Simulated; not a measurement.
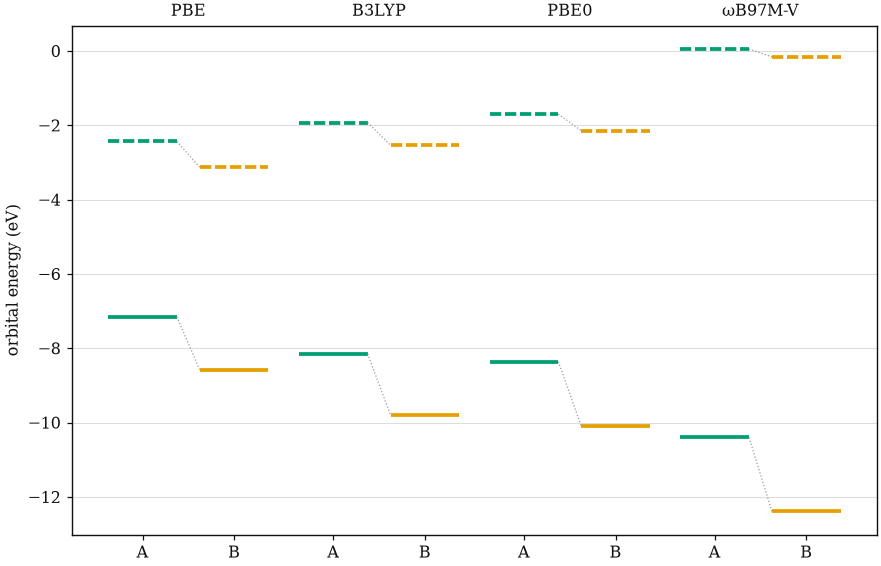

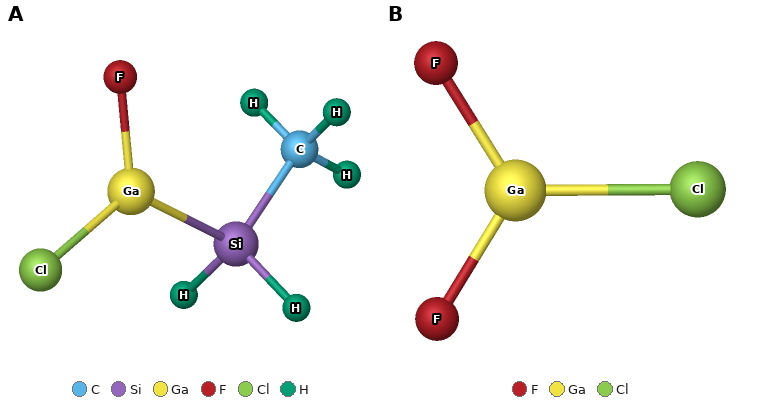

One change: A, CH₅ClFGaSi (SMILES C[SiH2][Ga]([F])[Cl]), becomes B, GaClF₂ (SMILES [F][Ga]([F])[Cl]). CH₅Si (bound through Si) on Ga is replaced by F. HOMO (solid) and LUMO (dashed) computed in def2-TZVPP at PBE0-D4/def2-TZVP geometries, both minima by their frequencies, gas phase. Empty levels above zero depend strongly on the basis.

What does the change do to HOMO and LUMO?

PBE: the HOMO falls by 1.43 eV, the LUMO falls by 0.70 eV, and the separation goes from 4.72 to 5.45 eV. B3LYP: the HOMO falls by 1.65 eV, the LUMO falls by 0.61 eV, and the separation goes from 6.22 to 7.27 eV. PBE0: the HOMO falls by 1.73 eV, the LUMO falls by 0.45 eV, and the separation goes from 6.66 to 7.95 eV. ωB97M-V: the HOMO falls by 1.99 eV, the LUMO falls by 0.21 eV, and the separation goes from 10.45 to 12.23 eV.

Do the functionals agree on the effect?

They agree on the direction for both levels; the HOMO shift lies between −1.99 and −1.43 eV and the LUMO shift between −0.70 and −0.21 eV, while the separations themselves differ by up to 6.8 eV between functionals.

Known limits of this run: one conformer of each flexible molecule.
